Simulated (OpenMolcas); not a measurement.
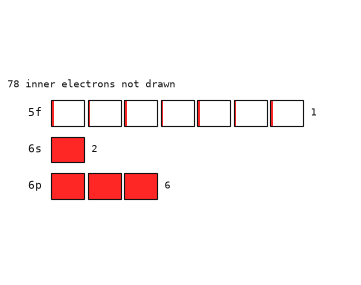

**Figure 1.** The outer shells of the leading configuration of the lowest level: a box for each of the 2l + 1 orbitals, shaded by the share of the shell that is filled, with the electron count at the right.

Multiconfigurational calculation for Pa⁴⁺

- system: Pa⁴⁺, among 8 point charges of −1 e at 2.8 Å, hexagonal bipyramid (D6h), axial distortion 0.88, whose field is part of the energies.
- method: state-averaged SS-CASPT2, IPEA shift 0.25, imaginary shift 0.1 hartree, closed shells 6s 6p correlated, active space 1 electron in the shell 5f, basis ANO-RCC-VDZP, DKH2 scalar Hamiltonian, spin-orbit coupling by RASSI with atomic mean-field integrals (OpenMolcas)

## Input
```
&GATEWAY
Coord
1

Pa 0.0 0.0 0.0
Basis=ANO-RCC-VDZP
Group=XYZ
NoMove
AngMom=0.0 0.0 0.0
AMFI
XField
4 Angstrom 0
2.800000 0.000000 0.000000 -1.000000
1.400000 2.424871 0.000000 -1.000000
1.400000 -2.424871 0.000000 -1.000000
0.000000 0.000000 2.464000 -1.000000
&SEWARD
&RASSCF
FileOrb=start.orb
Symmetry=2
Spin=2
nActEl=1 0 0
Inactive=21 22
Ras2=0 7
CIRoot=7 7 1
SDav=7
CIMx=300
Iter=120 100
PrWF=0.3
OrbListing=Nothing
MaxOrb=0
>>> COPY $Project.JobIph JOB001
&RASSI
NrOfJobIphs=1 7
1 2 3 4 5 6 7
IphNames
JOB001
EJob
SpinOrbit
DIPRint=1.0
SOCoupling=1000.0
Subsets=2
Property=9
'ANGMOM' 1 'ANGMOM' 2 'ANGMOM' 3 'MLTPL  1' 1 'MLTPL  1' 2 'MLTPL  1' 3
'AMFI' 1 'AMFI' 2 'AMFI' 3
SOProperty=3
'ANGMOM' 1 'ANGMOM' 2 'ANGMOM' 3
>>> COPY JOB001 $Project.JobIph
&CASPT2
Multistate=7 1 2 3 4 5 6 7
NoMult
Frozen=20 19
IPEA=0.25
Imaginary=0.1
MaxIter=60
WThr=0.0 0.3 0.05
PrWF=0.5
NoMix
```

The file start.orb holds starting orbitals from an earlier step. A driver script formed the levels outside the program, from RASSI's spin-orbit matrix and the CASPT2 energies (for multi-state variants, the effective Hamiltonian), averaged over the components of each term or state. The log and the time are those of the CASPT2 step.

Hardware: 1 thread of Arm Neoverse V1, 24 GiB of memory available, shared host.

Launched with:
```bash
OMP_NUM_THREADS=1 MOLCAS_MEM=2252 MOLCAS_PROJECT=a pymolcas a.inp > a.log  # once for each step of the input, in one work folder
```

## Output (extracts)
```
--- CASPT2 ---
Orbital specifications:
      -----------------------

      Symmetry species                           1   2
                                                ag  au
      Frozen orbitals                           20  19
      Inactive orbitals                          1   3
      Active orbitals                            0   7
      Secondary orbitals                        21  13
      Deleted orbitals                           0   0
      Number of basis functions                 42  42
Type of calculation                        SS-CASPT2
      Fock operator                              state-specific
      IPEA shift                                 0.25
      Real shift                                 0.00
      Imaginary shift                            0.10
      The input orbitals will be transformed to quasi-canonical
Reference energy:      -27181.6832279874
      E2 (Non-variational):      -0.1519416898
      Shift correction:          -0.0001529561
      E2 (Variational):          -0.1520946459
      Total energy:          -27181.8353226333
      Residual norm:              0.0000000838
      Reference weight:           0.95559
      Contributions to the CASPT2 correlation energy
      Active & Virtual Only:         -0.0000000000
      One Inactive Excited:          -0.0320626191
      Two Inactive Excited:          -0.1198790707
Reference energy:      -27181.6832279871
      E2 (Non-variational):      -0.1519228868
      Shift correction:          -0.0001527817
      E2 (Variational):          -0.1520756686
      Total energy:          -27181.8353036556
      Residual norm:              0.0000000828
      Reference weight:           0.95561
      Contributions to the CASPT2 correlation energy
      Active & Virtual Only:         -0.0000000000
      One Inactive Excited:          -0.0320438161
      Two Inactive Excited:          -0.1198790707
::    CASPT2 Root  1     Total energy: -27181.83532263
::    CASPT2 Root  2     Total energy: -27181.83530366
::    CASPT2 Root  3     Total energy: -27181.83349588
::    CASPT2 Root  4     Total energy: -27181.83349603
::    CASPT2 Root  5     Total energy: -27181.83141267
::    CASPT2 Root  6     Total energy: -27181.83019335
::    CASPT2 Root  7     Total energy: -27181.82981240
```

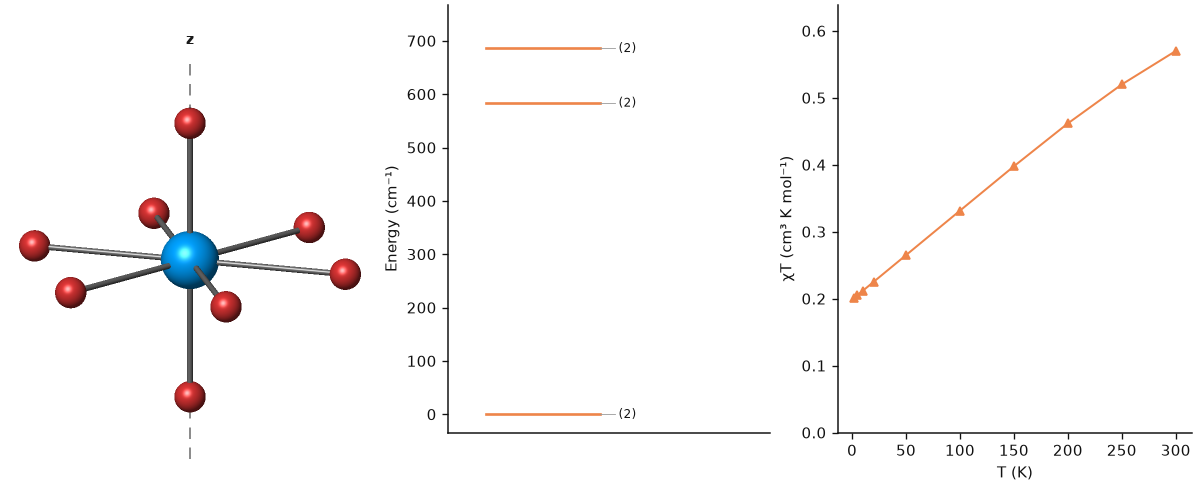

**Figure 2.** Pa⁴⁺ (5f) among 8 point charges of −1 e at 2.8 Å, arranged as: hexagonal bipyramid (D6h), axial distortion 0.88, with its levels and susceptibility. Labels give the representation in O, Td, D4 or D3 as the site allows (double group for half-integer spin) where it could be assigned and, in brackets, the degeneracy; spin-free states, where drawn, share the zero of the spin-orbit levels. Powder susceptibility by Van Vleck's formula. The ground level is a Kramers doublet, 100 % from states of spin multiplicity 2, effective J = 2.50, with |mJ| = 3/2 the largest share (100 %). Its principal g values are 0.00, 0.00 and 2.52, easy-axis. The next level lies at 584 cm⁻¹. The lowest J multiplet spreads over 686 cm⁻¹. χT is 0.201 cm³ K mol⁻¹ at 2 K and 0.570 at 300 K, an effective moment of 2.14 μB.

## Summary

```tsv
quantity	value
outcome	converged
energy of the lowest spin-free term	−27181.83531 hartree
energy of the lowest spin-orbit level	−27181.85138 hartree
CASPT2 correlation energy	−0.1521 hartree
largest spread among components of a term	4.2 cm⁻¹
lowest reference weight	0.955
wall time	1.7 s
```

## Remarks

Caveats: point charges have no covalency.
